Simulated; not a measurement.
# GaH7O2Si2 (SMILES [SiH3]O[SiH2][O][GaH2]): what the fields show

```yaml
atoms:
  - { symbol: Ga, position_ang: [0.6836, 2.4137, 2.8130] }
  - { symbol: O, position_ang: [-1.2117, 0.6715, 0.4230] }
  - { symbol: O, position_ang: [0.6238, 0.6551, 2.3695] }
  - { symbol: Si, position_ang: [-1.9665, 2.0865, 0.7723] }
  - { symbol: Si, position_ang: [0.0659, -0.1965, 1.0928] }
  - { symbol: H, position_ang: [-2.0453, 2.9713, -0.4199] }
  - { symbol: H, position_ang: [-3.3056, 1.8798, 1.3879] }
  - { symbol: H, position_ang: [-1.1424, 2.8487, 1.8107] }
  - { symbol: H, position_ang: [1.0835, -0.3606, 0.0163] }
  - { symbol: H, position_ang: [-0.4604, -1.5189, 1.5259] }
  - { symbol: H, position_ang: [1.5263, 3.3137, 1.8502] }
  - { symbol: H, position_ang: [0.1223, 2.7253, 4.2344] }
```

Geometry: PBE0-D4/def2-SVP.

Level of theory: isolated molecule in a Gaussian basis; Kohn-Sham density functional theory, functional PBE0.

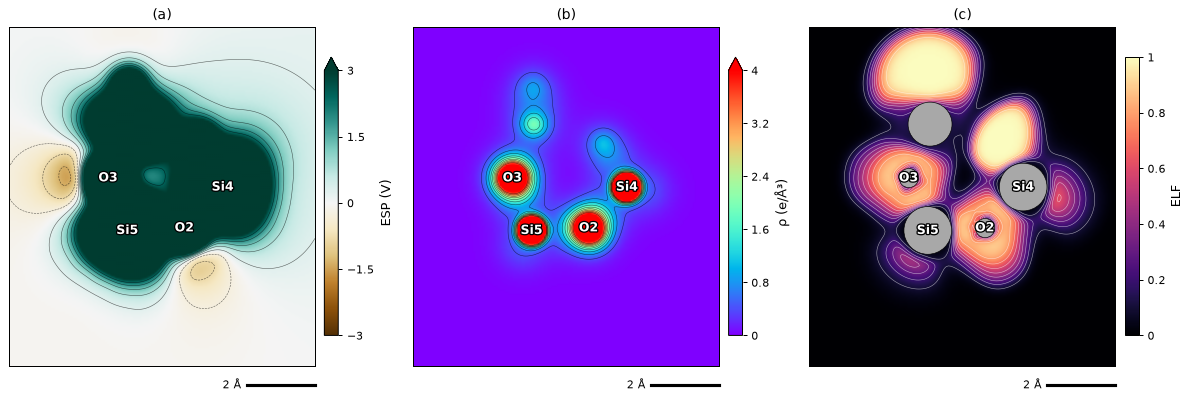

Figure 1. (a) electrostatic potential; (b) total electron density; (c) electron localisation function on the plane of atoms Si4, O2 and Si5. Grey discs cover the atomic cores in the ELF map.

### Interpret the plot.

- The section cuts through O and Si sites.
- Si–O (1.63 Å): ρ is about 1.1 e/Å³ halfway; the ELF peaks at about 0.85 between the atoms: a shared but strongly polarised pair.
- Si–O (1.68 Å): the density is about 0.99 e/Å³ at the midpoint; the ELF peaks at about 0.85 between the atoms: a polar covalent bond.
- The ELF also peaks beside O2 and O3, away from the bonds: lone-pair regions.
- In this plane, outside the dense part of the molecule, the potential is most negative (−1.5 V) near O3.

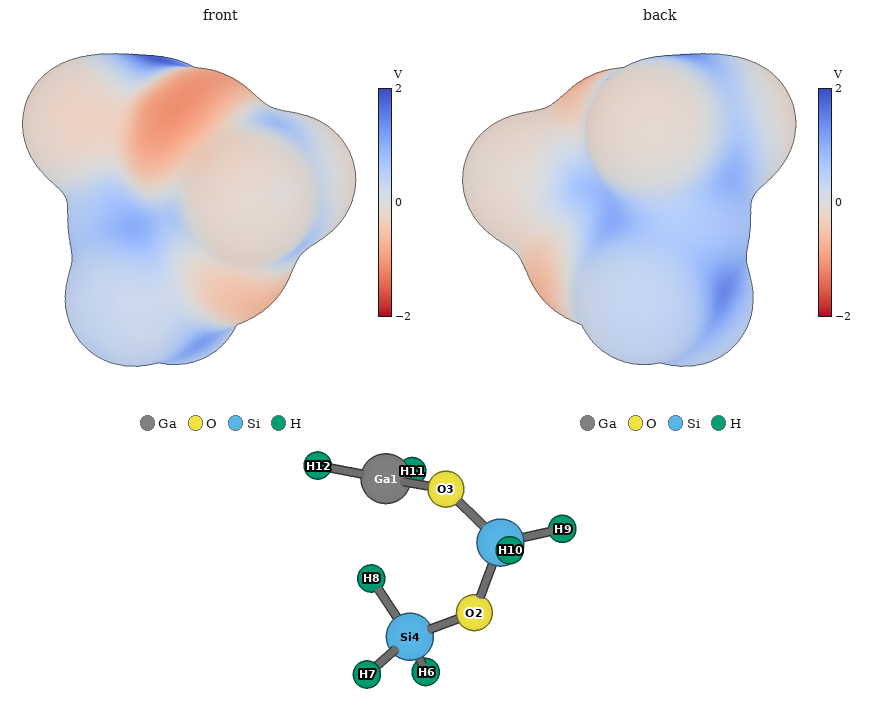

Figure 2. The electrostatic potential painted on the density surface at 0.001 e/bohr³, seen from the front and from behind; the colour scale runs from red (negative) to blue (positive). The bare structure is drawn below in the same view.

### Describe the electrostatic potential map.

The most negative region (about −1.0 V) lies over O3, the most positive (about +1.6 V) over Ga1. O3 is a likely acceptor of a hydrogen bond.

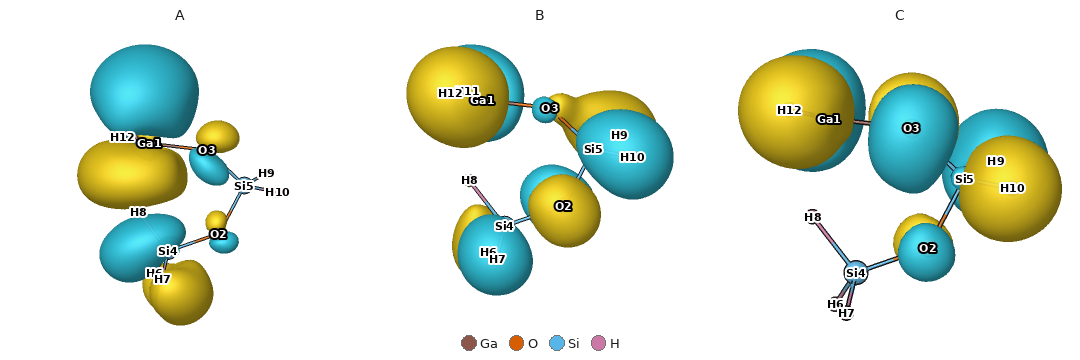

Figure 3. Three frontier orbitals at ±0.06 Å⁻³ᐟ² (yellow and cyan are the two phases), in no order.

### Which picture is the HOMO−1, the HOMO and the LUMO?

B is the HOMO−1 (−8.78 eV). By Hirshfeld shares it lies mainly on O2 (about 20 %), Ga1 (about 15 %), Si5 (about 10 %), H12 (about 10 %), H11 (about 10 %) and H10 (about 10 %). C is the HOMO (−8.03 eV). By Hirshfeld shares it lies mainly on O3 (about 30 %), Ga1 (about 15 %), H11 (about 10 %), Si5 (about 10 %), H9 (about 10 %) and H12 (about 10 %). A is the LUMO (−1.10 eV). Its weight (Hirshfeld) is mainly on Ga1 (about 55 %), Si4 (about 20 %) and H8 (about 5 %).

### What is the HOMO–LUMO gap?

6.93 eV between the orbital energies.

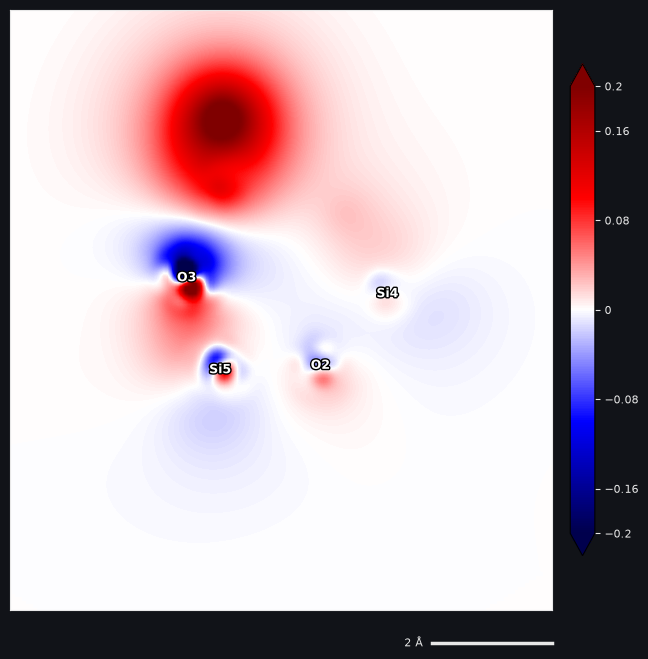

Figure 4. One frontier orbital on the plane of atoms O2, Si5 and O3 (values in Å⁻³ᐟ²; the overall sign is arbitrary).

### Which orbital is it: HOMO or LUMO?

The HOMO, at −8.03 eV. By Hirshfeld shares it lies mainly on O3 (about 30 %), Ga1 (about 15 %), H11 (about 10 %), Si5 (about 10 %), H9 (about 10 %) and H12 (about 10 %).

The run behind this (12 atoms in its input) needed 11 s on 2 threads of Arm Neoverse V2. Command: `dft run input.yaml --threads 2 --pin off --max-ram 6090MiB --events-out events.jsonl --progress --plain --runs-dir runs`. The host was shared with other jobs. The program was a development build.
